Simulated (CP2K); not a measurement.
# C3H10Si (trimethylsilane) at PBE0/cc-pVDZ

What is the energy change on altering one bond length of C3H10Si (trimethylsilane) at PBE0/cc-pVDZ? 

The calculation is run with CP2K 2026.2.

## Step 1: The structure to begin with

The species is C3H10Si (14 atoms), meant as a singlet with charge 0. SMILES: `C[SiH](C)C`. The coordinates come from a PBE0-D4/def2-TZVP relaxation.

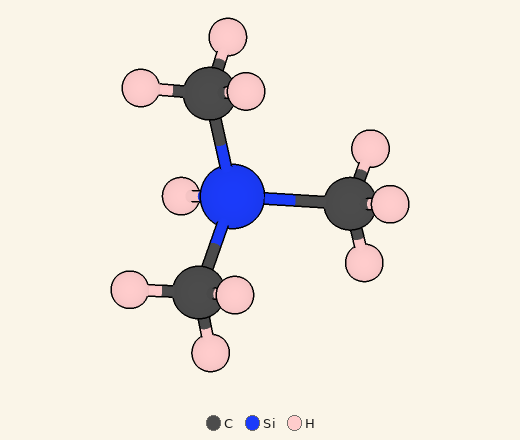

Viewed from a chosen angle; carbon dark grey, silicon blue, hydrogen pink.

## Step 2: The energy at PBE0/cc-pVDZ

The input, job.inp:

```
&FORCE_EVAL
   METHOD QS
   &DFT
      BASIS_SET_FILE_NAME ./cc_pvdz.basis
      POTENTIAL_FILE_NAME POTENTIAL
      &QS
         METHOD GAPW
         EPS_DEFAULT 1.0E-10
      &END QS
      &MGRID
         CUTOFF 280
         REL_CUTOFF 50
         NGRIDS 4
      &END MGRID
      &POISSON
         PERIODIC NONE
         POISSON_SOLVER MULTIPOLE
      &END POISSON
      &SCF
         SCF_GUESS ATOMIC
         EPS_SCF 1.0E-07
         MAX_SCF 150
         ADDED_MOS 3
         &DIAGONALIZATION
            ALGORITHM STANDARD
         &END DIAGONALIZATION
         &MIXING
            METHOD DIRECT_P_MIXING
            ALPHA 0.4
         &END MIXING
      &END SCF
      &XC
         &XC_FUNCTIONAL
            &HYB_GGA_XC_PBEH
            &END HYB_GGA_XC_PBEH
         &END XC_FUNCTIONAL
         &HF
            FRACTION 0.25
            &SCREENING
               EPS_SCHWARZ 1.0E-10
            &END SCREENING
            &MEMORY
               MAX_MEMORY 1050
            &END MEMORY
         &END HF
      &END XC
      &PRINT
         &MOMENTS
            PERIODIC F
            REFERENCE COM
            MAX_MOMENT 1
         &END MOMENTS
         &MO ON
            ENERGIES T
            OCCUPATION_NUMBERS T
            NDIGITS 6
            &EACH
               QS_SCF 0
            &END EACH
            ADD_LAST NUMERIC
         &END MO
         &LOWDIN ON
         &END LOWDIN
         &HIRSHFELD OFF
         &END HIRSHFELD
      &END PRINT
   &END DFT
   &SUBSYS
      &CELL
         ABC 10.9 11.5 10.7
         PERIODIC NONE
      &END CELL
      &COORD
         UNIT bohr
         C     -1.8080900     2.0458175    -1.9622916
         Si    -0.6402392    -0.0275900     0.6593254
         C      2.3421266     1.2927616     2.0367468
         C     -0.0969430    -3.3196819    -0.5245880
         H     -3.5679919     1.3175171    -2.7607009
         H     -2.1654372     3.9659682    -1.2908719
         H     -0.4187633     2.1567444    -3.4882455
         H     -2.6068772    -0.1120608     2.6841670
         H      3.8342543     1.3861141     0.6100036
         H      3.0269633     0.1199976     3.5927473
         H      2.0443057     3.2013850     2.7671260
         H     -1.8307667    -4.1271619    -1.3035331
         H      1.3358474    -3.3397130    -2.0138811
         H      0.5516111    -4.5600981     0.9939959
      &END COORD
      &TOPOLOGY
         &CENTER_COORDINATES
         &END CENTER_COORDINATES
      &END TOPOLOGY
      &KIND C
         BASIS_SET cc-pVDZ
         POTENTIAL ALL
         LEBEDEV_GRID 194
         RADIAL_GRID 100
      &END KIND
      &KIND Si
         BASIS_SET cc-pVDZ
         POTENTIAL ALL
         LEBEDEV_GRID 194
         RADIAL_GRID 100
      &END KIND
      &KIND H
         BASIS_SET cc-pVDZ
         POTENTIAL ALL
         LEBEDEV_GRID 194
         RADIAL_GRID 100
      &END KIND
   &END SUBSYS
&END FORCE_EVAL

&GLOBAL
   PROJECT job
   RUN_TYPE ENERGY
   PRINT_LEVEL MEDIUM
&END GLOBAL
```

The run is started by

```bash
$ OMP_NUM_THREADS=1 cp2k.psmp -i job.inp > job.out 2>&1
```

Standard output (excerpt; [...] marks lines left out):

```text
CP2K| version string:                                       CP2K version 2026.2
[...]
 GLOBAL| Method name                                                        CP2K
[...]
 GLOBAL| Run type                                                         ENERGY
[...]
 DFT| Spin restricted Kohn-Sham (RKS) calculation                            RKS
 DFT| Multiplicity                                                             1
[...]
 DFT| Charge                                                                   0
[...]
 FUNCTIONAL| HYB_GGA_XC_PBEH:
[...]
 QS| Method:                                                                GAPW
[...]
 QS| Density cutoff [a.u.]:                                                140.0
[...]
 QS| Relative density cutoff [a.u.]:                                        25.0
[...]
                             - Atoms:                                         14
[...]
                             - Spherical basis functions:                    110
[...]
 Number of electrons:                                                         42
[...]
     1 P_Mix/Diag. 0.40E+00    9.6     0.88985641      -410.1297303306 -4.10E+02
[...]
    15 DIIS/Diag.  0.84E-08    1.5     0.00000001      -409.5792510673  3.41E-13
  *** SCF run converged in    15 steps ***
[...]
  Overlap energy of the core charge distribution:               0.00000733064028
  Self energy of the core charge distribution:               -227.10338669057509
  Core Hamiltonian energy:                                   -178.81191813579014
  Hartree energy:                                              72.73317634589334
  Exchange-correlation energy:                                -10.12878224382808
  Hartree-Fock Exchange energy:                                -9.87505231785513
[...]
                     Mulliken Population Analysis
 #  Atom  Element  Kind  Atomic population                           Net charge
       1     C        1          6.254214                             -0.254214
       2     Si       2         13.678698                              0.321302
       3     C        1          6.254121                             -0.254121
       4     C        1          6.254110                             -0.254110
       5     H        3          0.940960                              0.059040
       6     H        3          0.940916                              0.059084
       7     H        3          0.945371                              0.054629
       8     H        3          1.077013                             -0.077013
       9     H        3          0.945382                              0.054618
      10     H        3          0.940958                              0.059042
      11     H        3          0.940945                              0.059055
      12     H        3          0.940931                              0.059069
[...]
  Dipole moment [Debye]
    X=  0.4440113E+00 Y=  0.1884987E-01 Z= -0.4567016E+00  Total=      0.6372422
 ENERGY| Total FORCE_EVAL ( QS ) energy [hartree]           -409.579251067276800
[...]
```

Wall time 32 s (1 thread of Arm Neoverse V2, shared host); peak memory 0.79 GiB.

## Step 3: The distorted shape at the same level

The input, molecule.xyz:

```xyz
14

C     -1.049487     1.247157    -1.246466
Si    -0.338800    -0.014600     0.348900
C      1.239400     0.684100     1.077800
C     -0.051300    -1.756700    -0.277600
H     -1.980787     0.861757    -1.668966
H     -1.238587     2.263257    -0.891166
H     -0.314287     1.305857    -2.053966
H     -1.379500    -0.059300     1.420400
H      2.029000     0.733500     0.322800
H      1.601800     0.063500     1.901200
H      1.081800     1.694100     1.464300
H     -0.968800    -2.184000    -0.689800
H      0.706900    -1.767300    -1.065700
H      0.291900    -2.413100     0.526000
```

The input, gas.inp:

```
&GLOBAL
    PROJECT gas
    RUN_TYPE ENERGY
    PRINT_LEVEL MEDIUM
&END
&FORCE_EVAL
    METHOD QS
    &DFT
        BASIS_SET_FILE_NAME ./cc_pvdz.basis
        POTENTIAL_FILE_NAME POTENTIAL
        &QS
            METHOD GAPW
            EPS_DEFAULT 1.0E-10
        &END
        &MGRID
            CUTOFF 280
            REL_CUTOFF 50
            NGRIDS 4
        &END
        ! isolated system
        &POISSON
            PERIODIC NONE
            POISSON_SOLVER MULTIPOLE
        &END
        ! self-consistent field
        &SCF
            SCF_GUESS ATOMIC
            EPS_SCF 1.0E-06
            MAX_SCF 40
            &OT
                MINIMIZER CG
                PRECONDITIONER FULL_SINGLE_INVERSE
                LINESEARCH 3PNT
            &END
            &OUTER_SCF
                EPS_SCF 1.0E-06
                MAX_SCF 10
            &END
        &END
        ! functional
        &XC
            &XC_FUNCTIONAL
                &HYB_GGA_XC_PBEH
                &END
            &END
            &HF
                FRACTION 0.25
                &SCREENING
                    EPS_SCHWARZ 1.0E-10
                &END
                &MEMORY
                    MAX_MEMORY 1050
                &END
            &END
        &END
        &PRINT
            &MOMENTS
                PERIODIC F
                REFERENCE COM
                MAX_MOMENT 1
            &END
            &MO_CUBES
                NLUMO 5
                NHOMO -1
                WRITE_CUBE F
            &END
            &LOWDIN ON
            &END
            &HIRSHFELD OFF
            &END
        &END
    &END
    &SUBSYS
        &CELL
            ABC 11 11.7 11
            PERIODIC NONE
        &END
        &TOPOLOGY
            COORD_FILE_NAME molecule.xyz
            COORD_FILE_FORMAT XYZ
            &CENTER_COORDINATES
            &END
        &END
        &KIND C
            BASIS_SET cc-pVDZ
            POTENTIAL ALL
            LEBEDEV_GRID 194
            RADIAL_GRID 100
        &END
        &KIND Si
            BASIS_SET cc-pVDZ
            POTENTIAL ALL
            LEBEDEV_GRID 194
            RADIAL_GRID 100
        &END
        &KIND H
            BASIS_SET cc-pVDZ
            POTENTIAL ALL
            LEBEDEV_GRID 194
            RADIAL_GRID 100
        &END
    &END
&END
```

The run is started by

```bash
$ OMP_NUM_THREADS=1 cp2k.psmp -i gas.inp > gas.out 2>&1
```

Standard output (excerpt; [...] marks lines left out):

```text
CP2K| version string:                                       CP2K version 2026.2
[...]
 GLOBAL| Method name                                                        CP2K
[...]
 GLOBAL| Run type                                                         ENERGY
[...]
 DFT| Spin restricted Kohn-Sham (RKS) calculation                            RKS
 DFT| Multiplicity                                                             1
[...]
 DFT| Charge                                                                   0
[...]
 FUNCTIONAL| HYB_GGA_XC_PBEH:
[...]
 QS| Method:                                                                GAPW
[...]
 QS| Density cutoff [a.u.]:                                                140.0
[...]
 QS| Relative density cutoff [a.u.]:                                        25.0
[...]
                             - Atoms:                                         14
[...]
                             - Spherical basis functions:                    110
[...]
 Number of electrons:                                                         42
[...]
     1 OT CG       0.64E-01    9.5     0.63258775      -389.1931287836 -3.89E+02
[...]
    36 OT CG       0.64E-02    1.6     0.00000100      -409.5632184948 -1.31E-11
  *** SCF run converged in    36 steps ***
[...]
  Overlap energy of the core charge distribution:               0.00000732383598
  Self energy of the core charge distribution:               -227.10338669057509
  Core Hamiltonian energy:                                   -178.99239161581519
  Hartree energy:                                              72.91221608274152
  Exchange-correlation energy:                                -10.07905537374247
  Hartree-Fock Exchange energy:                                -9.85621544401683
[...]
  Dipole moment [Debye]
    X=  0.6827154E+00 Y= -0.3315340E+00 Z= -0.5220141E-01  Total=      0.7607497
[...]
 HOMO - LUMO gap [eV] :    9.523834
 ENERGY| Total FORCE_EVAL ( QS ) energy [hartree]           -409.563218494821854
[...]
```

Wall time 7.3 min (1 thread of Arm Neoverse V2, shared host); peak memory 0.84 GiB.

## Step 4: What came out

At PBE0/cc-pVDZ:

| quantity | value |
| --- | --- |
| first shape: total energy | -409.57925 Eh |
| first shape: dipole moment | 0.64 D |
| first shape: HOMO energy | -8.44 eV |
| first shape: LUMO energy | 1.78 eV |
| first shape: HOMO–LUMO gap | 10.22 eV |
| distorted shape: total energy | -409.56322 Eh |
| distorted shape: dipole moment | 0.76 D |
| distorted shape: HOMO energy | -7.84 eV |
| distorted shape: LUMO energy | 1.69 eV |
| distorted shape: HOMO–LUMO gap | 9.52 eV |
| energy change with the C1–Si2 bond stretched from 1.874 to 2.155 Å | 0.436 eV |

In words: With the C1–Si2 bond stretched from 1.874 to 2.155 Å the energy rises by 0.44 eV (10.1 kcal/mol). The first shape isn't relaxed at this level, so the change isn't measured from a minimum. Mulliken charges (distorted shape) run from -0.33 on C1 to +0.36 on Si2.
